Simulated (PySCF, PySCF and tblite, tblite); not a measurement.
# C₇H₁₂: a path driven as ring inversion, and NMR exchange

How fast is ring inversion in C₇H₁₂ (`C=C1CC[C@@H](C)C1`), and when do the exchanging lines merge?

Programs: PySCF 2.14.0 with density-fitted response routines of our own, and tblite 0.8.0. All values are computed, except where a source is named. Atoms count from 0 throughout.

## Step 1: The starting structure

19 atoms, charge 0, multiplicity 1; geometry from: force field or distance geometry start.

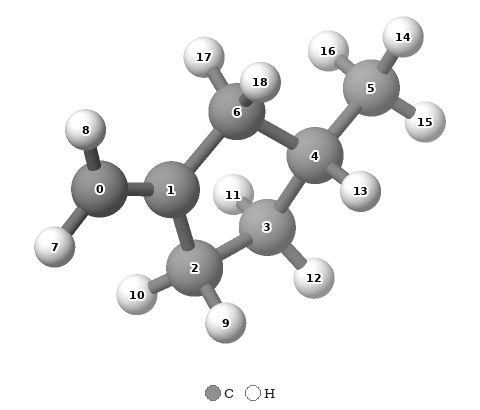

The starting geometry (carbon grey, hydrogen white), atoms numbered.

## Step 2: GFN2-xTB relaxation, start minimum

The job: settings as JSON, then the geometry in Å.

```
{"job": {"xc": "GFN2-xTB", "basis": "xTB", "kind": "relax"}, "charge": 0, "multiplicity": 1}
C      2.645000     0.516900     0.423200
C      1.377100     0.190800     0.088500
C      1.016400    -0.744800    -1.022300
C     -0.479500    -0.983700    -0.797400
C     -0.972700     0.315400    -0.163400
C     -2.330300     0.184100     0.503800
C      0.151200     0.695600     0.796100
H      3.491500     0.127200    -0.119400
H      2.848600     1.194300     1.247600
H      1.153100    -0.241100    -1.984000
H      1.572700    -1.677500    -1.013300
H     -0.619000    -1.833000    -0.092400
H     -1.009300    -1.233800    -1.707500
H     -1.038100     1.081100    -0.959500
H     -2.628700     1.144700     0.959700
H     -3.095300    -0.103300    -0.206800
H     -2.305500    -0.569600     1.300300
H      0.032400     0.170400     1.759600
H      0.180300     1.775700     0.979900
```

Command:

```sh
> OMP_NUM_THREADS=1 python ens_run.py task.json out
```

This one command runs the whole study; its stages follow in the order run.

The program printed:

```text
step      E/eV     max force
  0    -573.99979    2.354
  1    -574.03551    1.889
  2    -574.06188    0.208
  3    -574.06542    0.158
  4    -574.06901    0.081
  5    -574.06975    0.061
  6    -574.07058    0.065
  7    -574.07109    0.061
  8    -574.07166    0.047
  9    -574.07193    0.029
 10    -574.07208    0.029
 11    -574.07218    0.027
 12    -574.07226    0.025
 13    -574.07233    0.019
 14    -574.07239    0.017
 15    -574.07244    0.015
 16    -574.07249    0.018
 17    -574.07252    0.014
 18    -574.07253    0.009
 19    -574.07255    0.010
 20    -574.07256    0.010
 21    -574.07258    0.008
 22    -574.07258    0.006
 23    -574.07259    0.006
 24    -574.07259    0.006
 25    -574.07260    0.005
 26    -574.07260    0.005
 27    -574.07261    0.005
 28    -574.07261    0.005
 29    -574.07262    0.006
 30    -574.07263    0.006
 31    -574.07263    0.005
 32    -574.07264    0.006
 33    -574.07264    0.007
 34    -574.07265    0.008
 35    -574.07267    0.009
 36    -574.07268    0.006
 37    -574.07268    0.006
 38    -574.07269    0.006
 39    -574.07269    0.005
 40    -574.07270    0.006
 41    -574.07271    0.006
 42    -574.07271    0.005
 43    -574.07272    0.004
 44    -574.07272    0.004
 45    -574.07272    0.004
 46    -574.07272    0.004
 47    -574.07273    0.004
 48    -574.07273    0.004
 49    -574.07273    0.003
 50    -574.07273    0.003
 51    -574.07273    0.002
```

Relaxing gained 0.073 eV and moved the atoms by 0.02 Å on average (rms).

## Step 3: Relaxed scan, ring torsion 2 driven

The job: settings as JSON, then the geometry in Å.

```
{"job": {"xc": "GFN2-xTB", "basis": "xTB", "coordinate": [["t", [2, 3, 4, 6], 1.0]], "kind": "drive"}, "charge": 0, "multiplicity": 1}
C      2.638100     0.512068     0.430148
C      1.400318     0.191332     0.099677
C      1.005571    -0.740230    -1.017025
C     -0.487750    -0.987055    -0.802035
C     -0.988693     0.317538    -0.174877
C     -2.335252     0.182567     0.519914
C      0.153910     0.698935     0.773127
H      3.488441     0.101515    -0.087813
H      2.851626     1.197821     1.232609
H      1.174928    -0.244459    -1.976796
H      1.592173    -1.659000    -1.011009
H     -0.632389    -1.806941    -0.095607
H     -1.010501    -1.233995    -1.725336
H     -1.066187     1.078229    -0.959302
H     -2.627430     1.127594     0.972925
H     -3.104553    -0.109066    -0.191985
H     -2.287314    -0.573068     1.301865
H      0.025492     0.186117     1.731000
H      0.199706     1.769350     0.973059
```

The program printed:

```text
point  coordinate     E/eV
  0    -26.700     -574.03584
  1    -13.500     -573.97366
  2      0.000     -573.94665
  3     13.500     -573.97599
  4     26.400     -574.02005
  5     39.000     -574.05708
```

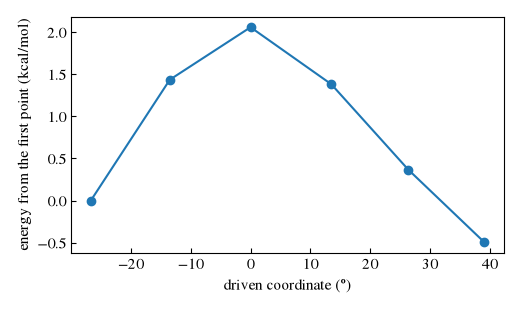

Energy along the scan.

## Step 4: Nudged elastic band, leg 1

Changed since step 3:

```diff
@@ -1,2 +1,2 @@
-{"job": {"xc": "GFN2-xTB", "basis": "xTB", "coordinate": [["t", [2, 3, 4, 6], 1.0]], "kind": "drive"}, "charge": 0, "multiplicity": 1}
+{"job": {"xc": "GFN2-xTB", "basis": "xTB", "kind": "neb"}, "charge": 0, "multiplicity": 1}
 C      2.638100     0.512068     0.430148
```

The program printed:

```text
image   E - E0 / eV
  0       0.0000
  1       0.0561
  2       0.1242
  3       0.1084
  4       0.0527
  5       0.0345
  6       0.0130
```

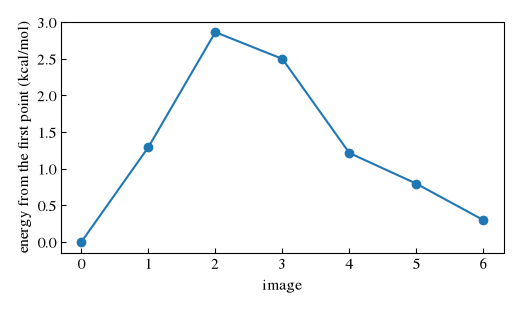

Energy along the band.

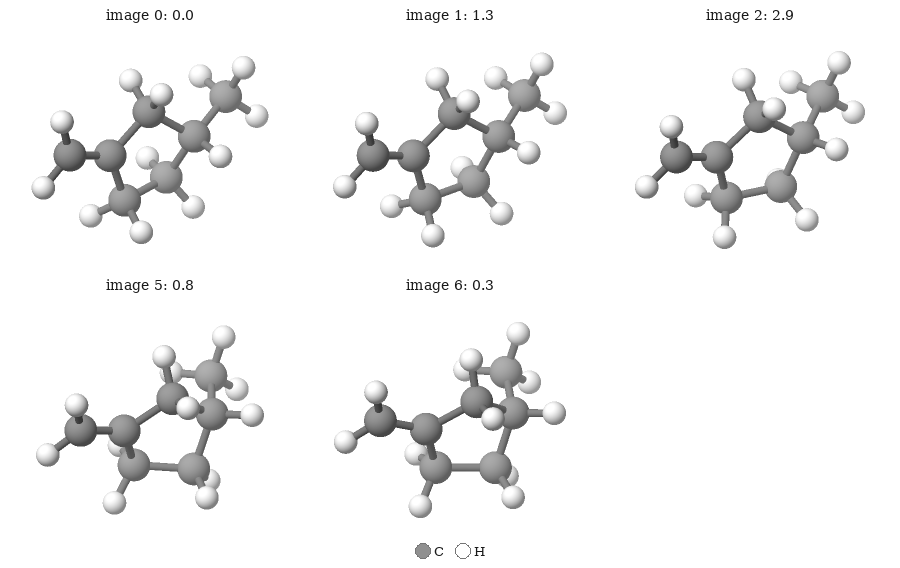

Images along the band, with energies in kcal/mol.

## Step 5: Saddle search, leg 1

The job: settings as JSON, then the geometry in Å.

```
{"job": {"xc": "GFN2-xTB", "basis": "xTB", "kind": "saddle"}, "charge": 0, "multiplicity": 1}
C      2.620987     0.511176     0.434785
C      1.379057     0.197690     0.109781
C      0.991926    -0.889388    -0.851652
C     -0.524322    -0.780054    -1.058048
C     -1.041702     0.381601    -0.182537
C     -2.230641    -0.024167     0.684575
C      0.151476     0.868488     0.654731
H      3.465760    -0.012165     0.021478
H      2.843526     1.301142     1.132006
H      1.533481    -0.774754    -1.792322
H      1.269686    -1.861925    -0.439805
H     -1.017340    -1.713886    -0.788836
H     -0.752271    -0.582998    -2.105398
H     -1.372230     1.194962    -0.834216
H     -2.581784     0.824297     1.267599
H     -3.054761    -0.370769     0.063626
H     -1.958496    -0.823457     1.371245
H      0.023807     0.600875     1.706257
H      0.253843     1.953333     0.606732
```

The program printed:

```text
step      E/eV     max force
  0    -573.94853   0.0524
  1    -573.95306   0.0743
  2    -573.95547   0.1613
  3    -573.95433   0.0345
  4    -573.95626   0.0487
  5    -573.95937   0.0484
  6    -573.96458   0.0316
  7    -573.97036   0.0983
  8    -573.96715   0.0142
  9    -573.97045   0.0307
 10    -573.97340   0.0366
 11    -573.97588   0.0192
 12    -573.97810   0.0621
 13    -573.97699   0.0075
 14    -573.97815   0.0203
 15    -573.97881   0.0240
 16    -573.97895   0.0055
 17    -573.97895   0.0000
lowest wavenumbers (cm-1): -69.7 94.0 246.1 293.9 379.5 397.6
```

Point group C1; 1 imaginary mode, 70i cm⁻¹, carried by C5, C3, C6, C2. Steps downhill from it reached both ends.

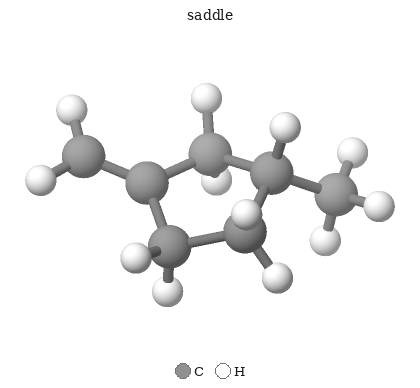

The saddle point.

## Step 6: Shieldings, start: PBE0/pcSseg-1

The job: settings as JSON, then the geometry in Å.

```
{"job": {"kind": "nmr", "xc": "PBE0", "basis": "pcSseg-1", "pop": false}, "charge": 0, "multiplicity": 1}
C      2.638100     0.512068     0.430148
C      1.400318     0.191332     0.099677
C      1.005571    -0.740230    -1.017025
C     -0.487750    -0.987055    -0.802035
C     -0.988693     0.317538    -0.174877
C     -2.335252     0.182567     0.519914
C      0.153910     0.698935     0.773127
H      3.488441     0.101515    -0.087813
H      2.851626     1.197821     1.232609
H      1.174928    -0.244459    -1.976796
H      1.592173    -1.659000    -1.011009
H     -0.632389    -1.806941    -0.095607
H     -1.010501    -1.233995    -1.725336
H     -1.066187     1.078229    -0.959302
H     -2.627430     1.127594     0.972925
H     -3.104553    -0.109066    -0.191985
H     -2.287314    -0.573068     1.301865
H      0.025492     0.186117     1.731000
H      0.199706     1.769350     0.973059
```

The program printed:

```text
coarse grid: 15048 points
cycle   1  E = -273.4838323325  dE =  8.092e-01  |g| = 4.362e-01  |ddm| = 3.817e+00
cycle   2  E = -273.4820971617  dE =  1.735e-03  |g| = 4.574e-01  |ddm| = 8.451e-01
cycle   3  E = -273.5378974709  dE = -5.580e-02  |g| = 3.341e-02  |ddm| = 4.565e-01
cycle   4  E = -273.5380371289  dE = -1.397e-04  |g| = 2.159e-02  |ddm| = 5.816e-02
cycle   5  E = -273.5381380347  dE = -1.009e-04  |g| = 7.039e-03  |ddm| = 2.497e-02
cycle   6  E = -273.5381495087  dE = -1.147e-05  |g| = 2.238e-03  |ddm| = 7.161e-03
cycle   7  E = -273.5381507255  dE = -1.217e-06  |g| = 1.934e-04  |ddm| = 1.974e-03
final grid: 142920 points
cycle   8  E = -273.5815884217  dE = -4.682e-05  |g| = 8.637e-03  |ddm| = 3.620e-02
cycle   9  E = -273.5815803465  dE =  8.075e-06  |g| = 1.037e-02  |ddm| = 1.870e-02
cycle  10  E = -273.5816079378  dE = -2.759e-05  |g| = 1.612e-03  |ddm| = 1.105e-02
cycle  11  E = -273.5816085696  dE = -6.317e-07  |g| = 2.353e-04  |ddm| = 1.503e-03
cycle  12  E = -273.5816085818  dE = -1.222e-08  |g| = 9.017e-05  |ddm| = 2.538e-04
cycle  13  E = -273.5816085837  dE = -1.879e-09  |g| = 1.758e-05  |ddm| = 9.455e-05
cycle  14  E = -273.5816085837  dE = -7.321e-11  |g| = 2.311e-06  |ddm| = 2.050e-05
converged SCF energy = -273.5816085837

GIAO shielding tensors (ppm)
atom      isotropic    diamagn.    paramagn.     s11        s22        s33       span
  0 C       74.619     249.581    -174.962    -36.172    100.066    159.963    196.135
  1 C       25.197     261.927    -236.730    -87.734     36.864    126.459    214.192
  2 C      149.890     246.978     -97.088    124.308    155.659    169.704     45.396
  3 C      147.901     248.217    -100.316    122.532    148.995    172.177     49.646
  4 C      147.354     247.711    -100.358    125.248    154.573    162.240     36.993
  5 C      164.702     244.695     -79.994    147.409    159.686    187.010     39.601
  6 C      141.405     247.857    -106.452    116.104    141.569    166.542     50.438
  7 H       26.439      29.825      -3.386     23.209     24.817     31.292      8.083
  8 H       26.394      30.508      -4.114     23.115     24.712     31.356      8.241
  9 H       29.201      30.405      -1.204     24.655     27.955     34.994     10.339
 10 H       29.182      30.378      -1.196     24.751     27.878     34.916     10.164
 11 H       30.536      31.787      -1.251     26.135     30.070     35.403      9.268
 12 H       29.896      30.999      -1.103     25.502     28.116     36.069     10.567
 13 H       29.824      32.451      -2.628     26.749     27.907     34.814      8.065
 14 H       30.366      28.694       1.672     25.676     27.935     37.487     11.811
 15 H       30.400      28.529       1.871     25.811     27.998     37.391     11.580
 16 H       31.090      29.699       1.391     27.504     29.213     36.554      9.050
 17 H       29.760      31.862      -2.102     25.347     29.921     34.012      8.665
 18 H       29.142      31.883      -2.740     25.027     28.298     34.102      9.076
```

Run time: 24 s. Hardware: 1 thread of Arm Neoverse V1, shared host; peak memory 0.83 GiB.

This run: HOMO -6.89 eV, LUMO 0.40 eV; dipole 0.62 D.

## Step 7: Shieldings, saddle of leg 1: PBE0/pcSseg-1

The job: settings as JSON, then the geometry in Å.

```
{"job": {"kind": "nmr", "xc": "PBE0", "basis": "pcSseg-1", "pop": false}, "charge": 0, "multiplicity": 1}
C      2.608107     0.700911     0.173763
C      1.389681     0.197329     0.117263
C      0.962305    -1.017200    -0.652939
C     -0.479054    -0.716739    -1.083239
C     -1.002333     0.400434    -0.150421
C     -2.251529    -0.017974     0.616360
C      0.166503     0.746606     0.788378
H      3.435298     0.245100    -0.343866
H      2.831704     1.583735     0.748698
H      1.617828    -1.225991    -1.497203
H      0.987701    -1.884305     0.013114
H     -1.106068    -1.605659    -1.018305
H     -0.495437    -0.377327    -2.119172
H     -1.248206     1.281695    -0.750248
H     -2.571496     0.778264     1.285655
H     -3.067193    -0.235126    -0.070374
H     -2.054256    -0.908534     1.210233
H      0.032865     0.239525     1.748643
H      0.243581     1.815257     0.983659
```

The program printed:

```text
coarse grid: 15048 points
cycle   1  E = -273.4806303253  dE =  7.955e-01  |g| = 4.320e-01  |ddm| = 3.830e+00
cycle   2  E = -273.4785093637  dE =  2.121e-03  |g| = 4.549e-01  |ddm| = 8.493e-01
cycle   3  E = -273.5336561440  dE = -5.515e-02  |g| = 3.823e-02  |ddm| = 4.606e-01
cycle   4  E = -273.5338101968  dE = -1.541e-04  |g| = 2.670e-02  |ddm| = 6.685e-02
cycle   5  E = -273.5339714852  dE = -1.613e-04  |g| = 7.941e-03  |ddm| = 2.970e-02
cycle   6  E = -273.5339865070  dE = -1.502e-05  |g| = 2.101e-03  |ddm| = 7.677e-03
cycle   7  E = -273.5339875669  dE = -1.060e-06  |g| = 1.751e-04  |ddm| = 1.937e-03
final grid: 142920 points
cycle   8  E = -273.5778597378  dE = -4.485e-05  |g| = 8.629e-03  |ddm| = 3.651e-02
cycle   9  E = -273.5778522988  dE =  7.439e-06  |g| = 1.024e-02  |ddm| = 1.816e-02
cycle  10  E = -273.5778792396  dE = -2.694e-05  |g| = 1.476e-03  |ddm| = 1.071e-02
cycle  11  E = -273.5778797609  dE = -5.213e-07  |g| = 2.833e-04  |ddm| = 1.476e-03
cycle  12  E = -273.5778797796  dE = -1.865e-08  |g| = 8.129e-05  |ddm| = 2.694e-04
cycle  13  E = -273.5778797811  dE = -1.484e-09  |g| = 2.139e-05  |ddm| = 9.505e-05
cycle  14  E = -273.5778797812  dE = -1.089e-10  |g| = 1.697e-06  |ddm| = 2.348e-05
converged SCF energy = -273.5778797812

GIAO shielding tensors (ppm)
atom      isotropic    diamagn.    paramagn.     s11        s22        s33       span
  0 C       76.357     249.672    -173.315    -26.519     97.479    158.112    184.630
  1 C       23.885     263.666    -239.782    -87.594     32.510    126.737    214.331
  2 C      150.715     246.244     -95.529    122.379    153.839    175.926     53.547
  3 C      151.776     247.079     -95.303    117.964    159.254    178.110     60.146
  4 C      151.751     246.509     -94.758    124.379    164.965    165.908     41.529
  5 C      161.096     245.968     -84.872    148.483    151.865    182.940     34.458
  6 C      140.940     246.761    -105.820    114.299    142.864    165.658     51.359
  7 H       26.613      29.940      -3.326     23.519     24.940     31.381      7.862
  8 H       26.601      30.496      -3.894     23.496     24.871     31.437      7.941
  9 H       29.485      30.828      -1.342     25.037     28.157     35.262     10.225
 10 H       29.151      30.042      -0.891     24.952     27.796     34.703      9.751
 11 H       30.450      31.240      -0.791     25.790     29.907     35.652      9.862
 12 H       29.582      30.967      -1.385     24.629     28.299     35.819     11.190
 13 H       29.491      32.129      -2.637     26.385     26.994     35.095      8.710
 14 H       30.532      29.024       1.509     25.736     28.272     37.589     11.852
 15 H       30.475      28.897       1.577     26.038     27.924     37.462     11.424
 16 H       30.924      30.155       0.770     27.403     29.525     35.845      8.442
 17 H       29.716      31.366      -1.650     25.468     29.707     33.972      8.503
 18 H       29.197      32.098      -2.901     25.221     28.272     34.098      8.877
```

Run time: 26 s. Hardware: 1 thread of Arm Neoverse V1, shared host; peak memory 0.85 GiB.

In short: HOMO -7.02 eV, LUMO 0.47 eV; dipole 0.53 D.

## Step 8: Shieldings, end: PBE0/pcSseg-1

The job: settings as JSON, then the geometry in Å.

```
{"job": {"kind": "nmr", "xc": "PBE0", "basis": "pcSseg-1", "pop": false}, "charge": 0, "multiplicity": 1}
C      2.416466     0.272822     0.715192
C      1.231896     0.190076     0.137074
C      0.779802    -0.921233    -0.773665
C     -0.572670    -0.455641    -1.317599
C     -1.134746     0.459379    -0.223174
C     -1.801609    -0.337662     0.893813
C      0.114630     1.187083     0.286166
H      3.178605    -0.471498     0.556545
H      2.673855     1.089416     1.368405
H      1.502770    -1.113290    -1.567054
H      0.670772    -1.845296    -0.201025
H     -1.240270    -1.286103    -1.543996
H     -0.423512     0.121240    -2.232158
H     -1.864654     1.161487    -0.636159
H     -2.183184     0.331872     1.662086
H     -2.634821    -0.918996     0.504110
H     -1.089938    -1.017106     1.356063
H      0.008081     1.533315     1.313977
H      0.325197     2.058840    -0.339706
```

The program printed:

```text
coarse grid: 15048 points
cycle   1  E = -273.4817809395  dE =  8.114e-01  |g| = 4.390e-01  |ddm| = 3.797e+00
cycle   2  E = -273.4766711711  dE =  5.110e-03  |g| = 4.742e-01  |ddm| = 8.550e-01
cycle   3  E = -273.5361747408  dE = -5.950e-02  |g| = 4.072e-02  |ddm| = 4.789e-01
cycle   4  E = -273.5363752119  dE = -2.005e-04  |g| = 2.596e-02  |ddm| = 6.658e-02
cycle   5  E = -273.5365200525  dE = -1.448e-04  |g| = 9.124e-03  |ddm| = 2.907e-02
cycle   6  E = -273.5365404731  dE = -2.042e-05  |g| = 2.017e-03  |ddm| = 8.695e-03
cycle   7  E = -273.5365414459  dE = -9.728e-07  |g| = 2.272e-04  |ddm| = 1.957e-03
final grid: 142920 points
cycle   8  E = -273.5803874052  dE = -4.640e-05  |g| = 8.967e-03  |ddm| = 3.603e-02
cycle   9  E = -273.5803758900  dE =  1.152e-05  |g| = 1.130e-02  |ddm| = 1.933e-02
cycle  10  E = -273.5804081913  dE = -3.230e-05  |g| = 1.717e-03  |ddm| = 1.177e-02
cycle  11  E = -273.5804088942  dE = -7.028e-07  |g| = 3.005e-04  |ddm| = 1.591e-03
cycle  12  E = -273.5804089158  dE = -2.158e-08  |g| = 7.986e-05  |ddm| = 3.084e-04
cycle  13  E = -273.5804089172  dE = -1.394e-09  |g| = 2.390e-05  |ddm| = 9.632e-05
cycle  14  E = -273.5804089173  dE = -1.374e-10  |g| = 3.380e-06  |ddm| = 2.757e-05
converged SCF energy = -273.5804089173

GIAO shielding tensors (ppm)
atom      isotropic    diamagn.    paramagn.     s11        s22        s33       span
  0 C       73.343     249.981    -176.638    -39.924     99.342    160.611    200.535
  1 C       26.172     261.109    -234.937    -86.242     36.670    128.089    214.331
  2 C      153.856     246.619     -92.763    127.788    154.530    179.251     51.463
  3 C      150.595     247.714     -97.119    126.032    153.416    172.337     46.305
  4 C      149.678     247.441     -97.763    128.656    158.344    162.035     33.379
  5 C      164.920     247.252     -82.332    138.845    168.557    187.357     48.512
  6 C      142.774     246.849    -104.075    119.650    147.186    161.485     41.835
  7 H       26.338      30.045      -3.707     22.958     24.704     31.352      8.394
  8 H       26.313      30.331      -4.017     22.950     24.693     31.297      8.347
  9 H       29.209      30.050      -0.840     24.524     27.931     35.173     10.649
 10 H       29.106      30.526      -1.421     25.317     27.605     34.396      9.079
 11 H       30.257      30.990      -0.733     26.224     28.132     36.416     10.191
 12 H       29.840      30.980      -1.140     25.008     27.895     36.617     11.609
 13 H       29.567      31.880      -2.314     25.513     27.139     36.047     10.534
 14 H       30.775      29.717       1.058     26.147     28.274     37.904     11.757
 15 H       30.854      29.635       1.219     26.179     28.304     38.078     11.898
 16 H       30.732      30.674       0.058     26.346     30.484     35.365      9.019
 17 H       29.627      31.954      -2.327     25.761     28.877     34.245      8.484
 18 H       29.020      30.790      -1.769     24.370     27.578     35.114     10.744
```

It took 25 s on 1 thread of Arm Neoverse V1, shared host; peak memory 0.78 GiB.

Key values: HOMO -6.88 eV, LUMO 0.37 eV; dipole 0.60 D.

[end of part 1 of 2]
